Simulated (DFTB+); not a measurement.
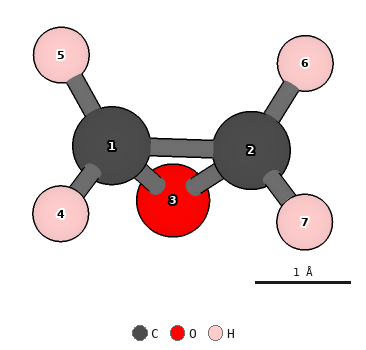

Fig. 1: The structure (ball-and-stick view, seen at a tilt; atoms are numbered from 1 in the order of the input). Bond lengths as drawn: C–C 1.47 Å, C–H 1.11 Å and C–O 1.45 Å.

## Run report: C$_{2}$H$_{4}$O, frequency calculation (part 1 of 3)

C$_{2}$H$_{4}$O, SMILES C1CO1, computed with DFTB2, R-SCC (DFTB+ 25.1).

The geometry was optimised with DFTB2.

## The input (dftb_in.hsd)
```
Geometry = GenFormat {
  <<< "mol.gen"
}

Driver = SecondDerivatives {
  Delta = 0.001
}

Hamiltonian = DFTB {
  SCC = Yes
  SlaterKosterFiles = Type2FileNames {
    Prefix = "slakos/"
    Separator = ""
    Suffix = ".spl"
    LowerCaseTypeName = Yes
  }
  MaxAngularMomentum {
    C = "p"
    O = "p"
    H = "s"
  }
  Charge = 0
  SCCTolerance = 1e-09
  Filling = Fermi {
    Temperature [Kelvin] = 300
  }
}

Options {
  WriteResultsTag = Yes
}

InputVersion = 25.1
```

## File mol.gen
```
7 C
C O H
   1  1     -0.610351     -0.277514     -0.306662
   2  1      0.657374      0.164101      0.300326
   3  2     -0.349494      1.131290     -0.088456
   4  3     -0.632278     -0.597337     -1.364660
   5  3     -1.401188     -0.717207      0.328454
   6  3      0.814134      0.054504      1.389152
   7  3      1.583038      0.174373     -0.303963
```

## File modes_in.hsd
```
Geometry = GenFormat {
  <<< "mol.gen"
}
Hessian = {
  <<< "hessian.out"
}
RemoveTranslation = Yes
RemoveRotation = Yes
InputVersion = 3
```

Machine: 1 thread of Intel Xeon @ 2.50GHz (Skylake/Cascade Lake), 64 GiB of memory available, shared host.

Command:
```bash
dftb+ > dftb.out && modes > modes.log
```

## The program's output
```
|  DFTB+ development version (commit: a23bfb2)

Reading input file 'dftb_in.hsd'
Parser version: 14

--------------------------------------------------------------------------------
Reading SK-files:
./slakos/cc.spl
./slakos/co.spl
./slakos/ch.spl
./slakos/oo.spl
./slakos/oh.spl
./slakos/hh.spl
Done.

Processed input in HSD format written to 'dftb_pin.hsd'

Starting initialization...
--------------------------------------------------------------------------------
OpenMP threads:              1
Chosen random seed:          381748754
Current stacksize:           unlimited
Mode:                        2nd derivatives calculation
Mode:                        Calculated for atoms:
           1           2           3           4           5           6           7
Self consistent charges:     Yes
SCC-tolerance:                 0.100000E-08
Max. scc iterations:                    100
Shell resolved Hubbard:      No
Spin polarisation:           No
Nr. of up electrons:             9.000000
Nr. of down electrons:           9.000000
Periodic boundaries:         No
Electronic solver:           Relatively robust
Mixer:                       Broyden mixer
Mixing parameter:                  0.200000
Nr. of chrg. vec. in memory:            100
Max. SCC-cycles:                        100
Electronic temperature:              0.950045E-03 H      0.258520E-01 eV
Initial charges:             Set automatically (system chrg:   0.000E+00)
Included shells:             C:  s, p
                             O:  s, p
                             H:  s
Extra options:
                             Mulliken analysis
Force type                   original

--------------------------------------------------------------------------------

***  Geometry step: 0

 iSCC Total electronic   Diff electronic      SCC error
    1   -0.82980573E+01    0.00000000E+00    0.60322950E+00
    2   -0.83155588E+01   -0.82980573E+01    0.36334617E+00
    3   -0.83260504E+01   -0.17501434E-01    0.26925039E-01
    4   -0.83259111E+01   -0.10491666E-01    0.46091679E-01
    5   -0.83260721E+01    0.13934424E-03    0.13835303E-02
    6   -0.83260723E+01   -0.16106083E-03    0.39487778E-05
    7   -0.83260723E+01   -0.14223686E-06    0.26767636E-05
    8   -0.83260723E+01   -0.24158453E-12    0.18693697E-06
    9   -0.83260723E+01   -0.21138646E-12    0.20758368E-07
   10   -0.83260723E+01   -0.53290705E-14    0.31328731E-07
   11   -0.83260723E+01    0.17763568E-14    0.66581962E-09

Total Energy:                       -8.1903959399 H         -222.8720 eV
Extrapolated to 0K:                 -8.1903959399 H         -222.8720 eV
Total Mermin free energy:           -8.1903959399 H         -222.8720 eV
Force related energy:               -8.1903959399 H         -222.8720 eV

--------------------------------------------------------------------------------

***  Geometry step: 1

 iSCC Total electronic   Diff electronic      SCC error
    1   -0.83261719E+01    0.00000000E+00    0.40573754E-03
    2   -0.83261719E+01   -0.99644350E-04    0.29388885E-03
    3   -0.83261719E+01   -0.49977142E-08    0.41938525E-04
    4   -0.83261719E+01   -0.39738737E-08    0.74210576E-05
    5   -0.83261719E+01   -0.12093437E-09    0.46126086E-06
    6   -0.83261719E+01   -0.40021320E-11    0.27273273E-06
    7   -0.83261719E+01   -0.26645353E-13    0.35118909E-07
    8   -0.83261719E+01   -0.14210855E-13    0.13050034E-08
    9   -0.83261719E+01   -0.53290705E-14    0.15543122E-12

Total Energy:                       -8.1903959403 H         -222.8720 eV
Extrapolated to 0K:                 -8.1903959403 H         -222.8720 eV
Total Mermin free energy:           -8.1903959403 H         -222.8720 eV
Force related energy:               -8.1903959403 H         -222.8720 eV

--------------------------------------------------------------------------------

***  Geometry step: 2

 iSCC Total electronic   Diff electronic      SCC error
    1   -0.83260368E+01    0.00000000E+00    0.62756430E-03
    2   -0.83260368E+01    0.13512910E-03    0.46177823E-03
    3   -0.83260368E+01   -0.34943426E-08    0.40314434E-04
    4   -0.83260368E+01   -0.30259528E-08    0.10817859E-04
    5   -0.83260368E+01   -0.14842527E-09    0.26982765E-06
    6   -0.83260368E+01   -0.17266188E-11    0.20860569E-06
    7   -0.83260368E+01   -0.10658141E-13    0.20052306E-07
    8   -0.83260368E+01   -0.35527137E-14    0.70132999E-09

Total Energy:                       -8.1903960547 H         -222.8720 eV
Extrapolated to 0K:                 -8.1903960547 H         -222.8720 eV
Total Mermin free energy:           -8.1903960547 H         -222.8720 eV
Force related energy:               -8.1903960547 H         -222.8720 eV

--------------------------------------------------------------------------------

***  Geometry step: 3

 iSCC Total electronic   Diff electronic      SCC error
    1   -0.83262075E+01    0.00000000E+00    0.85232353E-03
    2   -0.83262075E+01   -0.17070911E-03    0.63065580E-03
    3   -0.83262076E+01   -0.15630590E-07    0.98009623E-04
    4   -0.83262076E+01   -0.94514760E-08    0.83449782E-05
    5   -0.83262076E+01   -0.75852036E-09    0.15792677E-05
    6   -0.83262076E+01   -0.66204819E-11    0.76645419E-06
    7   -0.83262076E+01   -0.67501560E-13    0.54624436E-08
    8   -0.83262076E+01   -0.76383344E-13    0.18993729E-09

Total Energy:                       -8.1903960515 H         -222.8720 eV
Extrapolated to 0K:                 -8.1903960515 H         -222.8720 eV
Total Mermin free energy:           -8.1903960515 H         -222.8720 eV
Force related energy:               -8.1903960515 H         -222.8720 eV

--------------------------------------------------------------------------------

***  Geometry step: 4

 iSCC Total electronic   Diff electronic      SCC error
    1   -0.83260934E+01    0.00000000E+00    0.54772941E-03
    2   -0.83260934E+01    0.11412078E-03    0.40418714E-03
    3   -0.83260934E+01   -0.47829722E-08    0.54223940E-04
    4   -0.83260934E+01   -0.35933869E-08    0.71929480E-05
    5   -0.83260934E+01   -0.24283331E-09    0.61223600E-06
    6   -0.83260934E+01   -0.22595259E-11    0.34043992E-06
    7   -0.83260934E+01   -0.33750780E-13    0.33970216E-07
    8   -0.83260934E+01   -0.19539925E-13    0.12085776E-08
    9   -0.83260934E+01    0.17763568E-14    0.28599345E-12

Total Energy:                       -8.1903959370 H         -222.8720 eV
Extrapolated to 0K:                 -8.1903959370 H         -222.8720 eV
Total Mermin free energy:           -8.1903959370 H         -222.8720 eV
Force related energy:               -8.1903959370 H         -222.8720 eV

--------------------------------------------------------------------------------

***  Geometry step: 5

 iSCC Total electronic   Diff electronic      SCC error
    1   -0.83261508E+01    0.00000000E+00    0.52406825E-03
    2   -0.83261508E+01   -0.57333698E-04    0.37764906E-03
    3   -0.83261508E+01   -0.50571423E-08    0.25778832E-04
    4   -0.83261508E+01   -0.51839333E-08    0.34571539E-05
    5   -0.83261508E+01   -0.30086156E-10    0.29617656E-06
    6   -0.83261508E+01   -0.13820056E-11    0.22394111E-06
    7   -0.83261508E+01   -0.35527137E-14    0.44982175E-07
    8   -0.83261508E+01   -0.53290705E-14    0.14088242E-08
    9   -0.83261508E+01    0.00000000E+00    0.11901591E-12

Total Energy:                       -8.1903959364 H         -222.8720 eV
Extrapolated to 0K:                 -8.1903959364 H         -222.8720 eV
Total Mermin free energy:           -8.1903959364 H         -222.8720 eV
Force related energy:               -8.1903959364 H         -222.8720 eV

--------------------------------------------------------------------------------

***  Geometry step: 6

 iSCC Total electronic   Diff electronic      SCC error
    1   -0.83262105E+01    0.00000000E+00    0.33982786E-03
    2   -0.83262105E+01   -0.59719863E-04    0.25635190E-03
    3   -0.83262105E+01   -0.21956481E-08    0.26664509E-04
    4   -0.83262105E+01   -0.22053790E-08    0.72270914E-05
    5   -0.83262105E+01   -0.66734174E-10    0.35460657E-06
    6   -0.83262105E+01   -0.93081098E-12    0.24426722E-06
    7   -0.83262105E+01   -0.35527137E-14    0.16021583E-07
    8   -0.83262105E+01   -0.17763568E-14    0.60495409E-09

Total Energy:                       -8.1903958839 H         -222.8720 eV
Extrapolated to 0K:                 -8.1903958839 H         -222.8720 eV
Total Mermin free energy:           -8.1903958839 H         -222.8720 eV
Force related energy:               -8.1903958839 H         -222.8720 eV

--------------------------------------------------------------------------------

***  Geometry step: 7

 iSCC Total electronic   Diff electronic      SCC error
    1   -0.83260339E+01    0.00000000E+00    0.80590922E-03
    2   -0.83260339E+01    0.17665702E-03    0.59220470E-03
    3   -0.83260339E+01   -0.54017892E-08    0.32727607E-04
    4   -0.83260339E+01   -0.52592988E-08    0.13962580E-04
    5   -0.83260339E+01   -0.11843682E-09    0.25150609E-06
    6   -0.83260339E+01   -0.33750780E-11    0.21730718E-06
    7   -0.83260339E+01   -0.17763568E-14    0.18791993E-07
    8   -0.83260339E+01   -0.35527137E-14    0.10639042E-08
    9   -0.83260339E+01    0.17763568E-14    0.19184654E-12

Total Energy:                       -8.1903958852 H         -222.8720 eV
Extrapolated to 0K:                 -8.1903958852 H         -222.8720 eV
Total Mermin free energy:           -8.1903958852 H         -222.8720 eV
Force related energy:               -8.1903958852 H         -222.8720 eV

--------------------------------------------------------------------------------

***  Geometry step: 8

 iSCC Total electronic   Diff electronic      SCC error
    1   -0.83260849E+01    0.00000000E+00    0.31384005E-03
    2   -0.83260849E+01   -0.50994789E-04    0.20188327E-03
    3   -0.83260849E+01   -0.31950886E-08    0.31285215E-04
    4   -0.83260849E+01   -0.21606343E-08    0.52911080E-05
    5   -0.83260849E+01   -0.64934724E-10    0.37849444E-06
    6   -0.83260849E+01   -0.14264145E-11    0.19483447E-06
    7   -0.83260849E+01   -0.14210855E-13    0.21325164E-07
    8   -0.83260849E+01   -0.35527137E-14    0.75823170E-09

Total Energy:                       -8.1903961162 H         -222.8720 eV
Extrapolated to 0K:                 -8.1903961162 H         -222.8720 eV
Total Mermin free energy:           -8.1903961162 H         -222.8720 eV
Force related energy:               -8.1903961162 H         -222.8720 eV

--------------------------------------------------------------------------------

***  Geometry step: 9

 iSCC Total electronic   Diff electronic      SCC error
    1   -0.83261593E+01    0.00000000E+00    0.62468712E-03
    2   -0.83261593E+01   -0.74460478E-04    0.41025209E-03
    3   -0.83261593E+01   -0.15149642E-07    0.83032863E-04
    4   -0.83261593E+01   -0.85185743E-08    0.44919792E-05
    5   -0.83261593E+01   -0.24716229E-09    0.54284303E-06
    6   -0.83261593E+01   -0.43023363E-11    0.35472503E-06
    7   -0.83261593E+01   -0.88817842E-14    0.53693546E-08
    8   -0.83261593E+01   -0.53290705E-14    0.19674173E-09

Total Energy:                       -8.1903961132 H         -222.8720 eV
Extrapolated to 0K:                 -8.1903961132 H         -222.8720 eV
Total Mermin free energy:           -8.1903961132 H         -222.8720 eV
Force related energy:               -8.1903961132 H         -222.8720 eV

--------------------------------------------------------------------------------

***  Geometry step: 10

 iSCC Total electronic   Diff electronic      SCC error
    1   -0.83261596E+01    0.00000000E+00    0.33527856E-03
    2   -0.83261596E+01   -0.24032646E-06    0.21829127E-03
    3   -0.83261596E+01   -0.45272053E-08    0.26939708E-04
    4   -0.83261596E+01   -0.29594993E-08    0.29643103E-05
    5   -0.83261596E+01   -0.89139363E-10    0.35130277E-06
    6   -0.83261596E+01   -0.10444978E-11    0.18038872E-06
    7   -0.83261596E+01   -0.10658141E-13    0.14690989E-07
    8   -0.83261596E+01   -0.35527137E-14    0.33453729E-09

Total Energy:                       -8.1903959302 H         -222.8720 eV
Extrapolated to 0K:                 -8.1903959302 H         -222.8720 eV
Total Mermin free energy:           -8.1903959302 H         -222.8720 eV
Force related energy:               -8.1903959302 H         -222.8720 eV

--------------------------------------------------------------------------------

***  Geometry step: 11
```

Timing: the DFTB+ run behind this (7 atoms in its input) took 0.79 s (wall time) on one thread of Intel Xeon Platinum 8259CL (Skylake/Cascade Lake). The machine was shared with other jobs, which can slow a run.
